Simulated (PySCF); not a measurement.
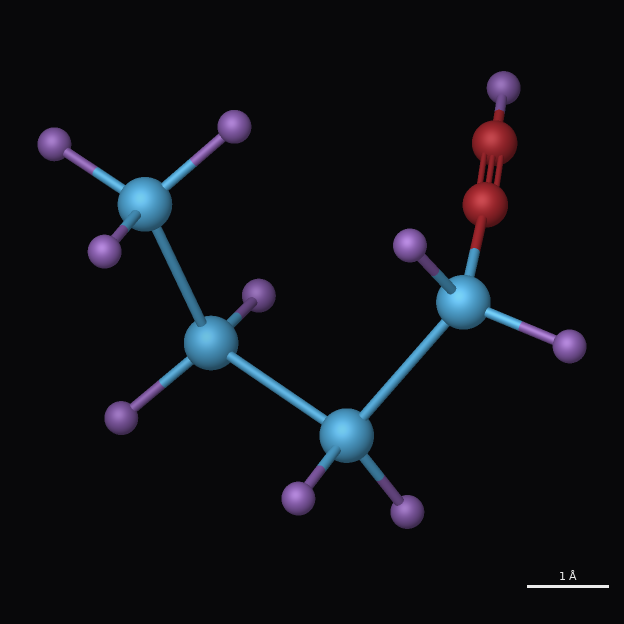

The picture shows a molecular structure as a ball-and-stick model. Colours: carbon red, silicon blue, hydrogen purple.

The computed structure is the end point of a PBE0-D3(BJ)/def2-SVP optimisation. No frequency run is at hand to confirm it as a minimum.

### Count the atoms of each element.

C₂H₁₀Si₄, 16 atoms: 2 carbon, 10 hydrogen and 4 silicon.

### Which point group does it belong to?

C1.

Run time: the PBE0-D3(BJ)/def2-SVP geometry optimisation behind this (16 atoms in its input) took 95 s of wall time on one thread (processor not recorded).
